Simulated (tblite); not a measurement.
# Frequency calculation of CH3ClF2Si

The run: frequency calculation of CH3ClF2Si, SMILES FC(F)[SiH2]Cl. Method and program: GFN1-xTB, R-SCC (tblite 0.8.0).

The geometry was optimised with GFN1-xTB.

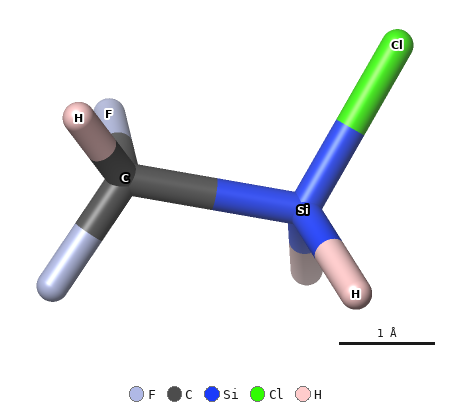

*The structure as given in the input (stick view, seen on its broad side).*

Input file (job.py):
```python
import json
import numpy as np
from tblite.interface import Calculator
from tblite.interface import symbols_to_numbers
from ase.data import atomic_masses

symbols = list(map(str, np.loadtxt("input.xyz", skiprows=2, usecols=0, dtype=str, ndmin=1)))
numbers = np.array(symbols_to_numbers(symbols))
positions = np.loadtxt("input.xyz", skiprows=2, usecols=(1, 2, 3), ndmin=2) / 0.529177210903

calc = Calculator("GFN1-xTB", numbers, positions, charge=0, uhf=0)
calc.set("verbosity", 0)
calc.set("accuracy", 0.01)
result = calc.singlepoint()
h = 0.005  # bohr
n = positions.size
H, D = np.zeros((n, n)), np.zeros((n, 3))
for a in range(n):
    g, d = [], []
    for sign in (1, -1):
        x = positions.ravel().copy()
        x[a] += sign * h
        calc.update(x.reshape(-1, 3))
        y = calc.singlepoint()
        g.append(y.get('gradient').ravel())
        d.append(y.get('dipole'))
    H[a], D[a] = (g[0] - g[1]) / (2 * h), (d[0] - d[1]) / (2 * h)
mass = np.repeat(atomic_masses[numbers], 3)
H = (H + H.T) / 2 / np.sqrt(np.outer(mass, mass))
# project out translations and rotations
com = positions - atomic_masses[numbers] @ positions / atomic_masses[numbers].sum()
T = [np.tile(v, len(numbers)) for v in np.eye(3)] + [np.cross(com, v).ravel() for v in np.eye(3)]
U, sv, _ = np.linalg.svd((np.array(T) * np.sqrt(mass)).T)
Q = U[:, (sv > 1e-3 * sv.max()).sum():]
w, V = np.linalg.eigh(Q.T @ H @ Q)
freq = np.sign(w) * np.sqrt(np.abs(w)) * 5140.487
inten = (((Q @ V).T / np.sqrt(mass)) @ D) ** 2
inten = inten.sum(axis=1) * 974.88
print(f"E = {result.get('energy'):.8f} Eh, max gradient {np.abs(result.get('gradient')).max():.2e} Eh/bohr")
print("mode   frequency/cm^-1   IR/(km/mol)")
for i, (v, s) in enumerate(zip(freq, inten), 1):
    print(f"{i:4d} {v:14.2f} {s:14.3f}")
zpe = freq[freq > 0].sum() / 2 / 219474.63
print(f"imaginary modes: {(freq < -10).sum()}, zero-point energy {zpe:.6f} Eh = {zpe * 627.5095:.4f} kcal/mol")
out = {k: np.asarray(result.get(k)).tolist() for k in ("energy", "gradient", "charges", "dipole", "orbital-energies", "orbital-occupations")}
out.update(symbols=symbols, positions=(positions * 0.529177210903).tolist(), frequencies=freq.tolist(), intensities=inten.tolist(), zpe=zpe)
json.dump(out, open("results.json", "w"))
```

File input.xyz:
```
8
start geometry
F     -0.198743    -0.394698     1.619905
C      0.747028    -0.035623     0.661398
F      1.585266    -1.102082     0.533962
Si    -0.542729     0.087295    -0.765173
Cl    -1.805757     1.586307    -0.401688
H      1.340919     0.768332     1.124657
H     -1.216336    -1.192719    -0.713723
H      0.090351     0.283179    -2.059338
```

Run as:
```bash
python job.py
```

Output:
```
E = -20.19839153 Eh, max gradient 5.38e-06 Eh/bohr
mode   frequency/cm^-1   IR/(km/mol)
   1          61.19          2.401
   2          77.86          1.530
   3         170.60         36.170
   4         208.78          6.708
   5         455.38         48.029
   6         524.94        137.530
   7         609.46         75.540
   8         643.63         67.046
   9         686.82        153.197
  10         759.36        385.955
  11         862.68        236.362
  12         944.61        160.593
  13        1068.69         76.900
  14        1234.82         13.300
  15        1290.89          2.499
  16        2197.92        245.030
  17        2238.06        196.322
  18        2934.64         33.493
imaginary modes: 0, zero-point energy 0.038661 Eh = 24.2603 kcal/mol
```

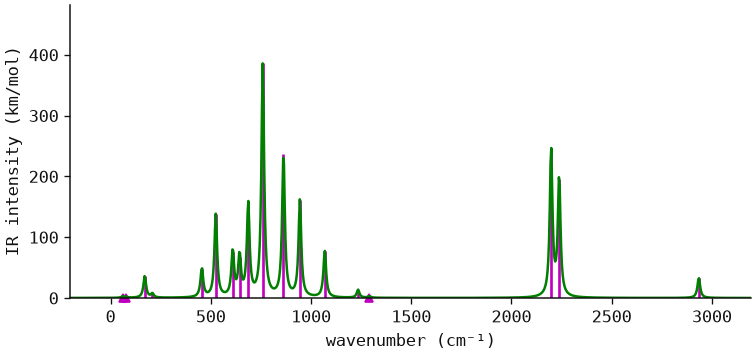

*Harmonic infrared spectrum, unscaled: sticks (degenerate modes added up, dark ones marked on the axis) with a Lorentzian envelope of 16 cm⁻¹ full width, scaled to the tallest stick.*

18 modes from 61 to 2935 cm⁻¹, none imaginary. The strongest line is at 759 cm⁻¹ (386 km/mol).

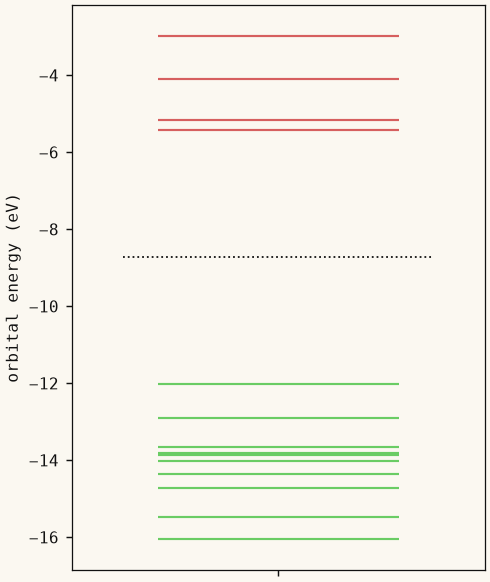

*Orbital energies near the frontier; the dotted line parts filled from empty levels, and levels within 0.02 eV of each other stand side by side.*

Highest filled −12.03 eV, lowest empty −5.44 eV, 6.59 eV apart.

Key numbers:

| quantity | value |
| --- | --- |
| outcome | converged |
| total energy | −20.198392 hartree |
| basis functions | 36 |
| largest force | 0.000 eV/Å |
| HOMO | −12.03 eV |
| LUMO | −5.44 eV |
| zero-point energy | 0.038661 hartree |
| dipole moment | 2.00 D |
| wavenumbers, lowest and highest | 61 and 2935 cm⁻¹ |
| hardware | 1 thread of Intel Xeon @ 2.50GHz (Skylake/Cascade Lake), 189 GiB of memory available, shared host |
| wall time | 1 s |
| peak memory | 0.067 GiB |
